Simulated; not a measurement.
## Cl-CC-Cl chair monolayer in a perpendicular field

Wanted: the out-of-plane response of the Cl-CC-Cl chair monolayer. A positive field points along +c.

Main program and level: unnamed code; plane-wave DFT, PBEsol-D3(BJ), built-in PAW, in the first sound run; inputs show where later runs differ.

## 1. The structure

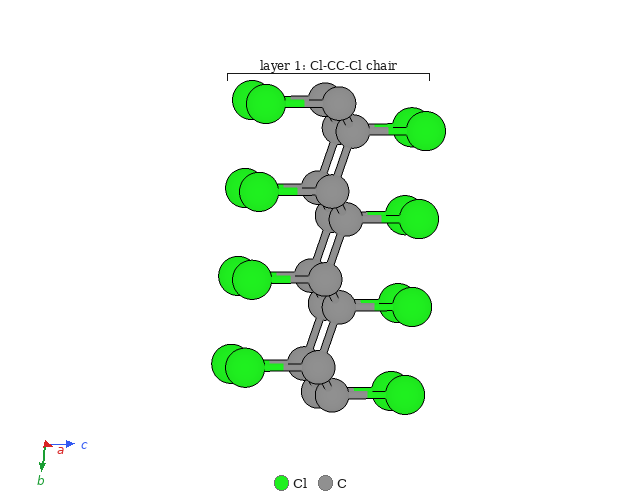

The starting structure, seen from the side, with the c axis across the page (chlorine green, carbon grey). 2×4×1 cells are drawn.

The cell holds 4 atoms: 2 Cl and 2 C. Cell: a = 2.508 Å, b = 2.508 Å, c = 22.067 Å, α = 90.0°, β = 90.0°, γ = 120.0°. Vacuum lies along c.

Structure file:

```cif
data_structure
_symmetry_space_group_name_H-M 'P 1'
_symmetry_Int_Tables_number 1
_cell_length_a 2.5080
_cell_length_b 2.5080
_cell_length_c 22.0667
_cell_angle_alpha 90.000
_cell_angle_beta 90.000
_cell_angle_gamma 120.000
_cell_volume 120.20
loop_
_atom_site_label
_atom_site_type_symbol
_atom_site_fract_x
_atom_site_fract_y
_atom_site_fract_z
_atom_site_occupancy
Cl1 Cl 0.66667 0.33333 0.40785 1
C2 C 0.66667 0.33333 0.48852 1
C3 C 0.33333 0.66667 0.51148 1
Cl4 Cl 0.33333 0.66667 0.59215 1
```

## 2. Relaxation

The starting cell is a guess, so the in-plane lattice and the atoms are relaxed first, with the slab cut off from its images along the normal. The program lengthens the vector along the normal by itself, so c and the volume that it reports differ from the typed ones.

The input, input.yaml:

```yaml
crystal:
  lattice:
    - [2.508, 0.0, 0.0]
    - [-1.254, 2.1719917127, 0.0]
    - [0.0, 0.0, 22.0666666667]
  atoms:
    - { symbol: Cl, position: [0.6666666667, 0.3333333333, 0.4078549849] }
    - { symbol: C, position: [0.6666666667, 0.3333333333, 0.4885196375] }
    - { symbol: C, position: [0.3333333333, 0.6666666667, 0.5114803625] }
    - { symbol: Cl, position: [0.3333333333, 0.6666666667, 0.5921450151] }
  periodic: [true, true, false]
kpoints:
  mp_grid: { grid: [18, 18, 1] }
hamiltonian:
  xc: pbesol
  dispersion: d3bj
scf:
  occupations: { method: fermi_dirac, width: 0.05 }
  convergence: { dr2_threshold: 1.0e-09 }
relax:
  f_tol: 0.004
  max_steps: 90
  cell: {}
output:
  write_potential: true
  write_density: true
  volumetric_format: npy
```

The run is started by

```bash
$ dft run input.yaml --threads 2 --pin off --max-ram 3072MiB --backend cpu --events-out ev --progress --plain --runs-dir out
```

Numbers of over 12 decimals in the logs are rounded to 6 here.

The log of the run:

```text
Warning: crystal.periodic: the lattice vector that does not repeat stood 0.000° off the slab's normal, 22.067 Å along it as the deck builds it. The run solves the slab on a vector along the normal, 31.933 Å long, with every atom where it was (on the deck's vector they left 18.00 Å outside them, and the widest stretch free of ions among them is 1.78 Å). A fractional position that the run reports is one of the run's ce [...]
Warning: relax.cell: scf.convergence.dr2_threshold = 1e-9 eV is looser than the 2.02151793544e-10 eV advised for a relaxation that steers and ends on the stress (1e-10 eV for each atom of the cell: 4, times the square of relax.cell.stress_2d_tol = 0.05 N/m over 14.1 Å (the atoms' height at the walk's start and 5 Å past either face), 3.555e-2 GPa, over a crystal's default 0.05). What an SCF threshold leaves in a stress goes as its square root, and in the free energy as the threshold itself, and one threshold admits the most on a small cell: [figures from the program's tests cut] Set scf.convergence.dr2_threshold to 2.02151793544e-10 eV or tighter. [rest of the remark cut]
crystal.periodic: the lattice vector that does not repeat stood 0.000° off the slab's normal, 22.067 Å along it as the deck builds it. The run solves the slab on a vector along the normal, 31.933 Å long, with every atom where it was (on the deck's vector they left 18.00 Å outside them, and the widest stretch free of ions among them is 1.78 Å). A fractional position that the run reports is one of the run's cell, which [...]
Engine: dft, aarch64-unknown-linux-gnu
Pseudopotentials: kind: paw
Pseudopotential: Cl, paw, valence charge 7, recommended cutoff 420 eV (normal), Cl.paw
Pseudopotential: C, paw, valence charge 4, recommended cutoff 420 eV (normal), C.paw
Functional definition: PBEsol
  exchange = pbesol_x
  correlation = pbesol_c
Crystal: 4 atoms, lattice volume = 173.952 Å³
Basis set: ecut = 420 eV, 3401 PW (Γ), exchange–correlation on 36×36×432 points (8 copies of the dense FFT grid, shifted against one another)
Bands: 15, of which v1, the nominal top of the filled ones, is band 11 counted from 1 (10 counted from 0)
Symmetry: 12 space group operations
Space group: P-3m1 (ITA 164), of the structure as read, at distance tolerance 5.6e-5 Å
k-points: 37 of 324
Non-local potential: Cl, projectors of the file, l = 0: 2, l = 1: 2, l = 2: 2
Non-local potential: C, projectors of the file, l = 0: 2, l = 1: 2, l = 2: 1
PAW form: soft (Blöchl's): semilocal exchange-correlation on the pseudo side does not see the compensation charge
PAW frozen core: Cl, regenerated for the run's functional, and the local potential with it (the file was generated under x = pbe(κ = 0.804, μ = 0.219515), c = pbe(β = 0.066725))
PAW frozen core: C, regenerated for the run's functional, and the local potential with it (the file was generated under x = pbe(κ = 0.804, μ = 0.219515), c = pbe(β = 0.066725))
PAW one-centre angular grid: Cl, 110 points (default); XC on 64 Gauss nodes
PAW one-centre angular grid: C, 110 points (default); XC on 64 Gauss nodes
Initial density: superposition of atomic densities (neutral atoms: chi_scale 0, normalization atom), corrected by the library's trained network
Initial wavefunctions: pseudopotential atomic-orbital guess
Functional: x = pbesol(κ = 0.804, μ = 0.123457), c = pbesol(β = 0.046)
SCF iter   1: F=—  HF=-2610.768266 eV  |F-HF|=—  |Δ(HF+E_count)|=         —  Δρ=7.84e-3  dr2=4.14e-1  ethr=1.77e-3  ⟨swp⟩=13.1  Hψ=5646  notcnv=0
preconditioner: auto → LDOS  [insulator: Δε(μ)=0.163 eV  Ē_g=13.284 eV  σ=0.050 eV  W_gap=0.59  n_scr=18 (ndim 8)  ℏωp=13.2 eV  f_vac=0.739  D(μ)=0.52/eV (n_scr^D=6)  ε∞_Penn≈2.0  β→1.0]
SCF iter   2: F=—  HF=-2610.791504 eV  |F-HF|=—  |Δ(HF+E_count)|=   2.32e-2  Δρ=8.51e-3  dr2=5.38e-1  ethr=1.77e-3  ⟨swp⟩=5.4  Hψ=1758  notcnv=0
SCF iter   3: F=—  HF=-2610.700385 eV  |F-HF|=—  |Δ(HF+E_count)|=   9.11e-2  Δρ=8.48e-4  dr2=9.50e-4  ethr=1.77e-3  ⟨swp⟩=3.4  Hψ=1267  notcnv=0
SCF iter   4: F=—  HF=-2610.700556 eV  |F-HF|=—  |Δ(HF+E_count)|=   1.72e-4  Δρ=2.48e-4  dr2=7.05e-5  ethr=4.32e-6  ⟨swp⟩=4.4  Hψ=1842  notcnv=0
SCF iter   5: F=—  HF=-2610.700647 eV  |F-HF|=—  |Δ(HF+E_count)|=   9.03e-5  Δρ=6.49e-5  dr2=1.71e-5  ethr=3.20e-7  ⟨swp⟩=3.7  Hψ=1401  notcnv=0
SCF iter   6: F=—  HF=-2610.700646 eV  |F-HF|=—  |Δ(HF+E_count)|=   3.72e-7  Δρ=9.71e-6  dr2=3.78e-7  ethr=7.78e-8  ⟨swp⟩=2.5  Hψ=808  notcnv=0
SCF iter   7: F=—  HF=-2610.700668 eV  |F-HF|=—  |Δ(HF+E_count)|=   2.13e-5  Δρ=4.82e-6  dr2=4.57e-8  ethr=1.72e-9  ⟨swp⟩=3.4  Hψ=1333  notcnv=0
SCF iter   8: F=—  HF=-2610.700668 eV  |F-HF|=—  |Δ(HF+E_count)|=   4.91e-9  Δρ=8.80e-7  dr2=1.59e-9  ethr=2.08e-10  ⟨swp⟩=3.2  Hψ=1148  notcnv=0
SCF iter   9: F=-2610.700668 eV  HF=-2610.700668 eV  |F-HF|=1.59e-11  |Δ(HF+E_count)|=  3.29e-10  Δρ=1.49e-7  dr2=3.19e-11  ethr=4.55e-12  ⟨swp⟩=12.6  Hψ=4979  notcnv=0
SCF 1 converged in 9 iterations: F = -2610.700668 eV  dr2 = 3.19e-11
  greatest PAW one-centre occupation: 0.922 electrons in one spin orbital (limit 2), on the Cl atom at site 3 (counted from 0), in its partial waves of l = 0
relax step   1: F+E_penalty+E_count = -2610.70066756 eV  Δ(F+E_penalty+E_count) = +0.000e0 eV  max|allowed force component| = 2.045e0 eV/Å  Δτ_max = 0.0000 Å  P = +48.104 N/m  Ω = 173.952 Å³  fix = [c, alpha, beta]  reactions: c +0.000 N/m  (9 SCF iters, accepted)
Crystal: 4 atoms, lattice volume = 191.331 Å³
Basis set: ecut = 420 eV, 3845 PW (Γ), exchange–correlation on 36×36×432 points (8 copies of the dense FFT grid, shifted against one another)
Initial density: handed on by an earlier stage of this run
Initial wavefunctions: those handed on with the density
iter 1 solved again at ethr=2.07e-3 eV; its pass at ethr=3.10e-3 eV (dr2=4.56e-1 eV) is discarded
SCF iter   1: F=—  HF=-2612.050403 eV  |F-HF|=—  |Δ(HF+E_count)|=         —  Δρ=9.99e-3  dr2=4.58e-1  ethr=2.07e-3  ⟨swp⟩=1.1  Hψ=5927  notcnv=0
preconditioner: auto → LDOS  [insulator: Δε(μ)=0.182 eV  Ē_g=13.117 eV  σ=0.050 eV  W_gap=0.50  n_scr=18 (ndim 8)  ℏωp=12.6 eV  f_vac=0.750  D(μ)=0.68/eV (n_scr^D=8)  ε∞_Penn≈1.9  β→1.0]
SCF iter   2: F=—  HF=-2611.944250 eV  |F-HF|=—  |Δ(HF+E_count)|=   1.06e-1  Δρ=3.38e-3  dr2=3.11e-2  ethr=2.07e-3  ⟨swp⟩=4.5  Hψ=1397  notcnv=0
SCF iter   3: F=—  HF=-2611.940871 eV  |F-HF|=—  |Δ(HF+E_count)|=   3.38e-3  Δρ=9.71e-4  dr2=4.75e-3  ethr=1.41e-4  ⟨swp⟩=3.8  Hψ=1597  notcnv=0
SCF iter   4: F=—  HF=-2611.939941 eV  |F-HF|=—  |Δ(HF+E_count)|=   9.30e-4  Δρ=2.11e-4  dr2=7.04e-5  ethr=2.16e-5  ⟨swp⟩=3.2  Hψ=1105  notcnv=0
[...]
relax step   5: F+E_penalty+E_count = -2612.75341071 eV  Δ(F+E_penalty+E_count) = -2.119e-2 eV  max|allowed force component| = 4.786e-1 eV/Å  Δτ_max = 0.0116 Å  P = -0.817 N/m  Ω = 224.652 Å³  energy of the carried Pulay correction = -1.936e-2 eV  fix = [c, alpha, beta]  reactions: c -0.000 N/m  (7 SCF iters, accepted)
relax step   6: F+E_penalty+E_count = -2612.76379422 eV  Δ(F+E_penalty+E_count) = -1.038e-2 eV  max|allowed force component| = 2.745e-2 eV/Å  Δτ_max = 0.0130 Å  P = -0.175 N/m  Ω = 223.810 Å³  energy of the carried Pulay correction = -1.908e-2 eV  fix = [c, alpha, beta]  reactions: c -0.000 N/m  (8 SCF iters, accepted)
relax step   7: F+E_penalty+E_count = -2612.76399010 eV  Δ(F+E_penalty+E_count) = -1.959e-4 eV  max|allowed force component| = 1.420e-2 eV/Å  Δτ_max = 0.0016 Å  P = -0.002 N/m  Ω = 223.518 Å³  energy of the carried Pulay correction = -1.898e-2 eV  fix = [c, alpha, beta]  reactions: c -0.000 N/m  (6 SCF iters, accepted)
relax step   8: F+E_penalty+E_count = -2612.76399360 eV  Δ(F+E_penalty+E_count) = -3.502e-6 eV  max|allowed force component| = 1.178e-4 eV/Å  Δτ_max = 0.0003 Å  P = -0.000 N/m  Ω = 223.523 Å³  energy of the carried Pulay correction = -1.898e-2 eV  fix = [c, alpha, beta]  reactions: c -0.000 N/m  (5 SCF iters, accepted)
relax step   9: F+E_penalty+E_count = -2612.84653590 eV  Δ(F+E_penalty+E_count) = -8.254e-2 eV  max|allowed force component| = 2.461e-2 eV/Å  Δτ_max = 0.0000 Å  P = +1.544 N/m  Ω = 223.523 Å³  fix = [c, alpha, beta]  reactions: c +0.000 N/m  stress off target by 1.54e0 N/m on what of the cell is left free  SCF on the basis re-selected at this cell (its energy is not comparable with the rows above)  (6 SCF iters)
relax step  10: F+E_penalty+E_count = -2612.84968867 eV  Δ(F+E_penalty+E_count) = -3.153e-3 eV  max|allowed force component| = 1.692e-3 eV/Å  Δτ_max = 0.0012 Å  P = +0.152 N/m  Ω = 225.911 Å³  energy of the carried Pulay correction = -7.944e-4 eV  fix = [c, alpha, beta]  reactions: c +0.000 N/m  (6 SCF iters, accepted)
relax step  11: F+E_penalty+E_count = -2612.84963766 eV  Δ(F+E_penalty+E_count) = +5.101e-5 eV  max|allowed force component| = 1.697e-4 eV/Å  Δτ_max = 0.0001 Å  P = +0.005 N/m  Ω = 226.173 Å³  energy of the carried Pulay correction = -8.858e-4 eV  fix = [c, alpha, beta]  reactions: c +0.000 N/m  (5 SCF iters, accepted)
iter 1 solved again at ethr=1.60e-6 eV; its pass at ethr=3.10e-3 eV (dr2=3.51e-4 eV) is discarded
SCF iter   1: F=—  HF=-2612.850393 eV  |F-HF|=—  |Δ(HF+E_count)|=         —  Δρ=2.37e-5  dr2=1.68e-7  ethr=1.60e-6  ⟨swp⟩=4.6  Hψ=7067  notcnv=0
eigensolver tolerance schedule: the retry pair's looser diagonalisation over-reported the residual by 2092.09 of it (diagonalisation noise at an unbounded share of the residual, at the tolerance the schedule requests for it); recorded, not acted on — ethr = c·dr2/N_el stays at c = 1.0e-1
preconditioner: auto → Resta (q_TF=auto, 1.850 Å⁻¹)  ε∞=1.9  [insulator: Δε(μ)=1.317 eV  Ē_g=12.435 eV  σ=0.050 eV  W_gap=1.00  n_scr=18 (ndim 8)  ℏωp=11.6 eV  f_vac=0.761  D(μ)=0.00/eV (n_scr^D=0)  ε∞_Penn≈1.9  vacuum switching on, ρ_ref=1.1e-2 e/Å³]
SCF iter   2: F=—  HF=-2612.850498 eV  |F-HF|=—  |Δ(HF+E_count)|=   1.04e-4  Δρ=1.17e-5  dr2=3.84e-8  ethr=7.63e-10  ⟨swp⟩=4.6  Hψ=1798  notcnv=0
SCF iter   3: F=—  HF=-2612.850515 eV  |F-HF|=—  |Δ(HF+E_count)|=   1.74e-5  Δρ=2.30e-6  dr2=1.51e-8  ethr=1.75e-10  ⟨swp⟩=3.1  Hψ=1235  notcnv=0
SCF iter   4: F=—  HF=-2612.850516 eV  |F-HF|=—  |Δ(HF+E_count)|=   1.09e-6  Δρ=6.35e-7  dr2=1.06e-9  ethr=6.87e-11  ⟨swp⟩=2.5  Hψ=824  notcnv=0
iter 5 met the thresholds in force, and the SCF goes on: an eigenvalue changes by 3.79 meV, over its tolerance of 1.01 meV (output.eigenvalues, Limitations)
SCF iter   5: F=-2612.850516 eV  HF=-2612.850516 eV  |F-HF|=2.44e-8  |Δ(HF+E_count)|=   9.44e-8  Δρ=2.23e-7  dr2=2.97e-11  ethr=4.55e-12  ⟨swp⟩=15.3  Hψ=4999  notcnv=0
SCF iter   6: F=-2612.850516 eV  HF=-2612.850516 eV  |F-HF|=4.09e-12  |Δ(HF+E_count)|=   2.44e-8  Δρ=5.56e-8  dr2=2.42e-12  ethr=1.00e-12  ⟨swp⟩=7.5  Hψ=3531  notcnv=0
SCF 12 converged in 6 iterations: F = -2612.850516 eV  dr2 = 2.42e-12
relax step  12: F+E_penalty+E_count = -2612.85051613 eV  Δ(F+E_penalty+E_count) = -8.785e-4 eV  max|allowed force component| = 1.383e-4 eV/Å  Δτ_max = 0.0000 Å  P = +0.008 N/m  Ω = 226.173 Å³  fix = [c, alpha, beta]  reactions: c +0.000 N/m  stress off target by 7.73e-3 N/m on what of the cell is left free  SCF on the basis re-selected at this cell (its energy is not comparable with the rows above)  (6 SCF iters)
basis re-selected at this cell: Δ(F+E_penalty+E_count) = -8.785e-4 eV, ΔP = +0.003 N/m vs the last step (what re-selecting the basis moved, of the pressure what is left beyond the Pulay correction that the steps carried, after the strain that the cell walked since its last selection, with what the two solves' SCF thresholds leave and, on support functions, any second-order correction that the steps lacked; it is no m [...]
SCF converged after 6 iterations
an eigenvalue changed by more than its tolerance at an iteration that met the thresholds in force, so the SCF went on 1 time: the last check found none over its tolerance
Free energy (F): -2612.850516 eV
Harris-Foulkes:  -2612.850516 eV  (|F-HF|=4.09e-12)
Internal energy: -2612.850516 eV  (E = F + TS)
E sigma→0 (E₀):  -2612.850516 eV
Entropy (-TS):   -0.000000 eV (-0.000 meV/atom)
Fermi energy:    -2.972497 eV
--- Per-component energies (eV) ---
  E_band       = -272.119102
  E_kinetic    = 497.331712
  E_local      = -38011.162991  (includes V_loc(G=0)·N_el)
  E_nonlocal   = 110.429855
  E_hartree    = 18748.738948
  E_xc         = -306.235735
  E_vxc        = -360.053858  (∫ρ·V_xc dr)
  E_paw        = -1472.725120  (= ΣΔE_a)
  E_vpaw       = -6.141957  (= ΣTr[D̂ρ^β])
  E_aug_tail   = 0.000199  (compensation charges beyond the density's cutoff)
  E_ewald      = 17821.004959
  E_disp       = -0.431409  (pairwise vdW)
  E_core_change = 0.199065  (= ΣΔE_core)
  E_smearing   = -0.000000  (= −TS)
  E_closure    = 0.000000  (closes the sum)
  Σ components = -2612.850516   (vs F -2612.850516, Δ=0.00e0)
--- Forces (eV/Å), atoms counted from 1 ---
  atom   1  Cl    -0.00000000    -0.00000000     0.00013833
  atom   2  C      0.00000000     0.00000000    -0.00001366
  atom   3  C      0.00000000    -0.00000000     0.00001366
  atom   4  Cl     0.00000000     0.00000000    -0.00013833
  max |Σ_I F_I| component: 9.25e-18 eV/Å
--- 2D stress c σ (N/m, compression-positive) ---
        0.007727       0.000000      -0.000000
        0.000000       0.007727       0.000000
       -0.000000       0.000000       0.000000
  P = ½ c Tr σ = 0.0077 N/m
--- Band table (eV; the first three rows and the last of 37) ---
  k-point 0: bands = [... 7 lower, -4.9206, -4.9206, -3.6485, -3.6485, -2.3322, -1.7268, -0.8670, 0.0372]
  k-point 1: bands = [... 7 lower, -5.1477, -4.9528, -3.8927, -3.6986, -2.2478, -1.5280, -0.8106, 0.0356]
  k-point 2: bands = [... 7 lower, -5.7387, -5.0537, -4.5429, -3.8397, -2.0572, -1.1699, -0.6808, 0.2125]
  k-point 36: bands = [... 7 lower, -9.5056, -8.3273, -8.3273, -8.0964, 0.3214, 0.3214, 1.2619, 2.9353]
  the weakly bound empty levels are not read free of the cell's end (no_gap_told)
--- Relaxed structure (10 steps of the walk, 10 accepted, 2 SCFs on fresh bases) ---
  F+E_penalty+E_count = -2612.85051613 eV   max|allowed force component| = 1.383e-4 eV/Å   (the final SCF, on the basis selected at the relaxed cell)
  cell:  # Å, volume = 226.1731 Å³
    - [2.859783, 0.0, 0]
    - [-1.429891, 2.476645, 0]
    - [0, 0, 31.933333]
  atoms:
    - { symbol: Cl, position: [0.666667, 0.333333, 0.283103] }
    - { symbol: C, position: [0.666667, 0.333333, 0.337711] }
    - { symbol: C, position: [0.333333, 0.666667, 0.353312] }
    - { symbol: Cl, position: [0.333333, 0.666667, 0.407920] }
```

Elapsed: 96 s, on 2 threads of Arm Neoverse N1, shared host; peak memory 0.49 GiB.

Relaxation path:

```tsv
step	energy less that of the first step (eV)	largest force component (eV/Å)	volume (Å³)
1	0.0000	2.0451	173.95
2	-1.2393	0.8074	191.33
3	-1.8603	1.1015	209.53
4	-2.0316	1.0196	224.76
5	-2.0527	0.4786	224.65
6	-2.0631	0.0274	223.81
7	-2.0633	0.0142	223.52
8	-2.0633	0.0001	223.52
9*	-2.1459	0.0246	223.52
10	-2.1490	0.0017	225.91
11	-2.1490	0.0002	226.17
12*	-2.1498	0.0001	226.17
```

Relaxation steps marked * repeat the geometry before them on a plane-wave basis chosen anew for their cell, so energy and pressure can jump there.

The run keeps the 12 symmetry operations that it works with, so distortions that break them were not tested.

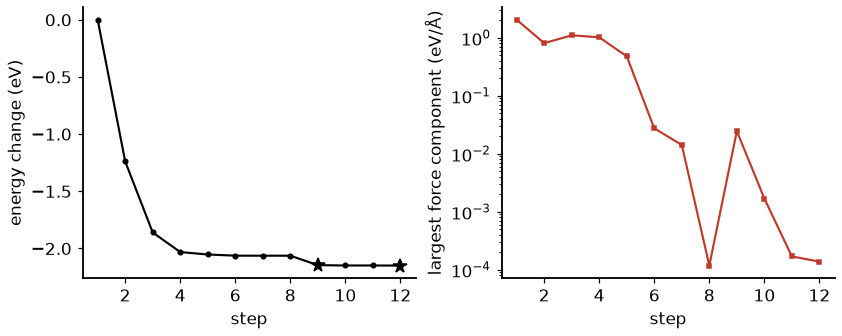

Energy and largest force along the relaxation. Stars mark steps on a basis chosen anew.

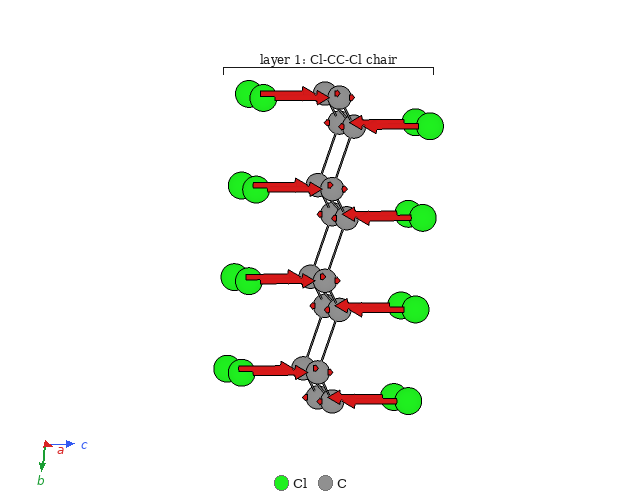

Displacements in the relaxation, exaggerated, measured against the changing cell; the longest in the cell stands for 0.04 Å. 2×4×1 cells are drawn.

```tsv
cell as run	before	after	change
a (Å)	2.508	2.860	+14.0 %
b (Å)	2.508	2.860	+14.0 %
```

The atoms that moved most (Å, along periodic axes as changes of fractional coordinates times the final cell, across vacuum about the mean position):

```tsv
atom	dx	dy	dz	length
Cl4	0.000	0.000	-0.040	0.040
Cl1	0.000	0.000	0.040	0.040
```

Final coordinates:

```xyz
4
Lattice="2.8598 0.0000 0.0000 -1.4299 2.4766 0.0000 0.0000 0.0000 31.9333" Properties=species:S:1:pos:R:3
Cl    1.4299    0.8255    9.0404
C     1.4299    0.8255   10.7842
C     0.0000    1.6511   11.2824
Cl    0.0000    1.6511   13.0262
```

The lattice constant a goes from 2.508 to 2.860 Å.

(Part 1 of 4 ends here.)

[Logs are printed without paths, hosts, clocks, repeated set-up lines and the standing remarks that a program may print on its own settings, such as how far it seeks lower states.]

[Hosts, paths, dates, database ids (printed as entryN), source tags and the programs' standing remarks are cut or masked in the printed files.]

[Maps of the electrostatic potential energy from the program leave out the sawtooth potential of an applied field or a dipole correction, so their vacuum need not be flat; planar profiles and work functions include it.]
